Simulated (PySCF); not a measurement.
# C$_{3}$H$_{10}$BNO: what the fields show

The calculation's input:

```
{"job": {"kind": "nmr", "xc": "PBE0", "basis": "pcSseg-1"}, "charge": 0, "multiplicity": 1}
C     -1.859540    -0.371581     0.101313
N     -0.534871    -0.037893    -0.393062
B      0.699113    -1.035884     0.049492
C      1.911174     0.073251    -0.009637
O      1.285617     1.336182    -0.367762
C     -0.023773     1.277462     0.035219
H     -2.134299    -1.363394    -0.251223
H     -1.836478    -0.389413     1.189732
H     -2.606918     0.353396    -0.230595
H     -0.527004    -0.054544    -1.410537
H      0.765728    -1.900609    -0.762285
H      0.457306    -1.419458     1.148472
H      2.429708     0.211884     0.946024
H      2.670715    -0.100368    -0.772219
H     -0.128779     1.318470     1.134112
H     -0.575298     2.111443    -0.418455
```

Command:

```sh
OMP_NUM_THREADS=1 python probes_run.py task.json out
```

Geometry: GFN2-xTB.

These are results of PySCF 2.14.0, PBE0/pcSseg-1, SCF density, gas phase, non-relativistic, not measurements.

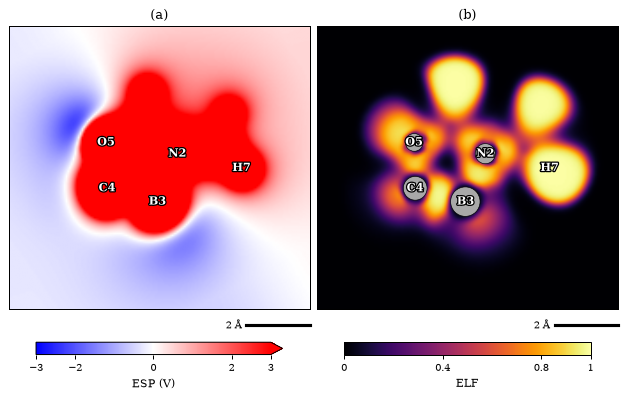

Figure 1. (a) molecular electrostatic potential; (b) ELF on the plane of atoms B3, C4 and O5. Grey discs cover the atomic cores in the ELF map.

Question: Interpret the plot.

Answer:
- Atoms in the plane: N, B, C, O and H.
- C–B (1.64 Å): the ELF peaks at about 1 between the atoms (localised, covalent bonding).
- B–N (1.65 Å): the ELF peaks at about 0.95 between the atoms; a shared but strongly polarised pair.
- C–O (1.45 Å): the ELF peaks at about 0.90 between the atoms, as expected for a polar covalent bond.
- The ELF also peaks beside O5, away from the bonds: lone-pair regions.
- In this plane, outside the dense part of the molecule, the potential is most negative (−2.2 V) near O5.

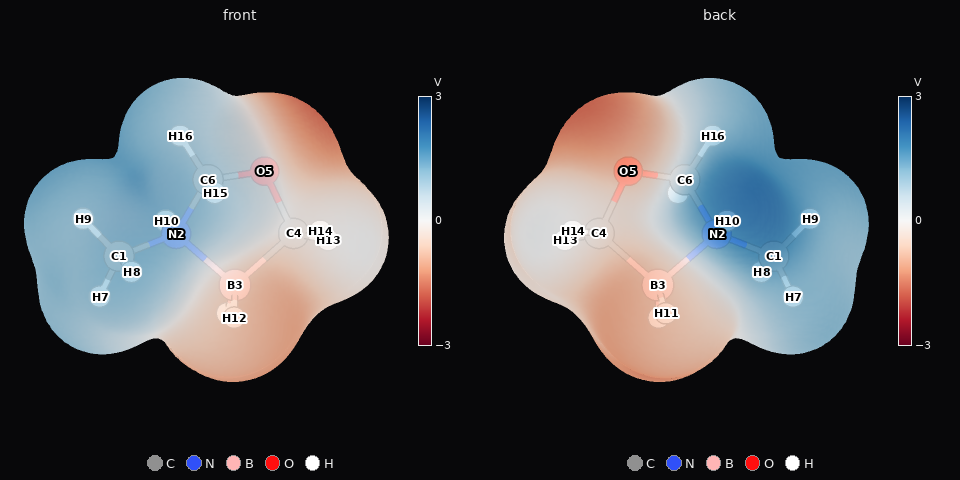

Figure 2. The electrostatic potential painted on the density surface at 0.002 e/bohr³, seen from the front and from behind; red is negative and blue positive.

Question: Describe the electrostatic potential map.

Answer: The most negative region (about −1.6 V) lies over O5, the most positive (about +2.2 V) over H10. O5 is a likely acceptor of a hydrogen bond.

Question: How polar is the molecule by this calculation?

Answer: Its dipole moment is 4.43 D.

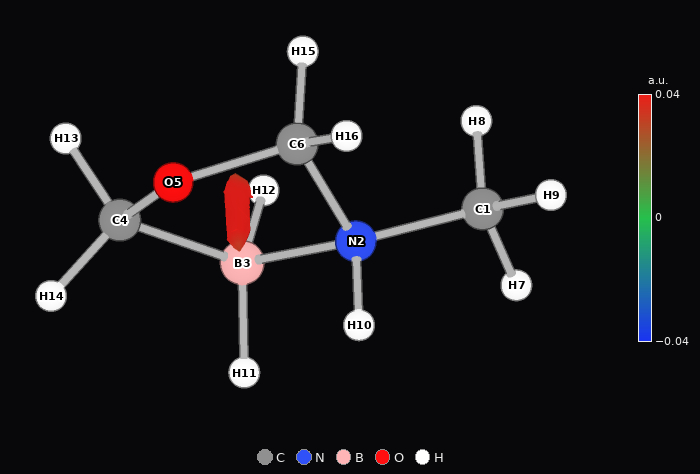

Figure 3. Non-covalent interaction (NCI) plot: the surface where the reduced density gradient is 0.4, for densities under 0.05 a.u., coloured by sign(λ₂)ρ; seen at an oblique angle.

Question: What holds or crowds the atoms apart from the covalent bonds?

Answer: Inside the ring or cage of N2, B3, C4, O5 and C6: steric crowding (red).

Timing: the PBE0/pcSseg-1 NMR shielding run behind this (16 atoms in its input) took 36 s of wall time on one thread of Arm Neoverse N1, with a peak memory of 0.72 GiB. The host was shared with other jobs, which can slow a run.
